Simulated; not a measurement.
# Sr_B in BN: formation energy and charge states

Sr on a B site (Sr_B) in BN (F4̄3m), in a supercell of 128 atoms. The energies are r²SCAN results of an electronic-structure code. Formation energies are given with chemical potentials of the pure elements. For B that is the B-rich limit. Other conditions shift all charge states alike, by an amount that depends on the compounds of Sr too. The solid line is the lowest formation energy, dotted lines continue each charge state, and the slope is the charge.

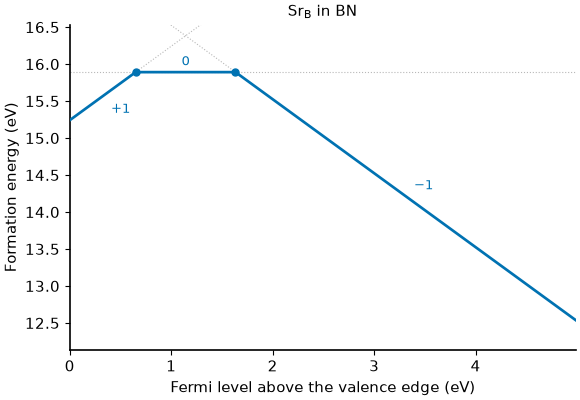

From the valence edge to the conduction edge the lowest charge state goes +1 → 0 → −1. The transition levels are ε(+1/0) = 0.65 eV and ε(0/−1) = 1.63 eV above the valence edge.

Charge states from +1 to −1 were run. Charged states carry corrections for the periodic images and the potential's zero, of up to 0.63 eV. The gap is 4.99 eV in r²SCAN, as a rule still less than the measured one. The chemical potential of Sr is that of the pure element; where a compound with the host's elements holds it more firmly, the true limit is lower, which raises all these energies alike and leaves the levels alone.

Values given without a source come from calculations.

Wall times in the study that this comes from, which may hold more runs than are used here, all on 4 threads of Arm Neoverse V1, shared host:

| run | level | formula | atoms | charge | k-mesh | cutoff | runs | wall time |
| --- | --- | --- | --- | --- | --- | --- | --- | --- |
| relaxation of atoms | r2SCAN | SrB63N64 | 128 | -1 | 1×1×1 | 500 eV | 1 | 3.4 min |
| relaxation of atoms | r2SCAN, spin-polarised | SrB63N64 | 128 | 0 | 1×1×1 | 500 eV | 1 | 29 min |
| relaxation of atoms | r2SCAN | SrB63N64 | 128 | +1 | 1×1×1 | 500 eV | 1 | 5.6 min |
| relaxation of atoms | r2SCAN, spin-polarised | SrB63N64 | 128 | +1 | 1×1×1 | 500 eV | 1 | 13 min |
| relaxation of atoms | r2SCAN | BN | 2 in the unit cell | 0 | 1×1×1 | 500 eV | 1 | 80 s |
| SCF and bands | r2SCAN | BN | 2 | 0 | 13×13×13 | 500 eV | 2 | 2.3 to 2.4 s each |
| SCF, from a saved state | r2SCAN | SrB63N64 | 128 | -1 | 2×2×2 | 500 eV | 1 | 3.4 min |
| SCF, from a saved state | r2SCAN, spin-polarised | SrB63N64 | 128 | 0 | 2×2×2 | 500 eV | 3 | 7.7 to 10 min each |
| SCF and fields at the nuclei, from a saved state | r2SCAN, spin-polarised | SrB63N64 | 128 | 0 | 2×2×2 | 500 eV | 1 | 8.2 min |
| SCF, from a saved state | r2SCAN | SrB63N64 | 128 | +1 | 2×2×2 | 500 eV | 1 | 3.6 min |
| SCF and fields at the nuclei, from a saved state | r2SCAN, spin-polarised | SrB63N64 | 128 | +1 | 2×2×2 | 500 eV | 1 | 8.8 min |
| SCF | r2SCAN | BN | 128 | 0 | 2×2×2 | 500 eV | 1 | 93 s |
| place-levels (post-processing) | r2SCAN | SrB63N64 | 128 | 0 | – | – | 1 | 0.94 s |

Each time is that of one step. Some steps read the files of earlier runs, which need not all be listed here.
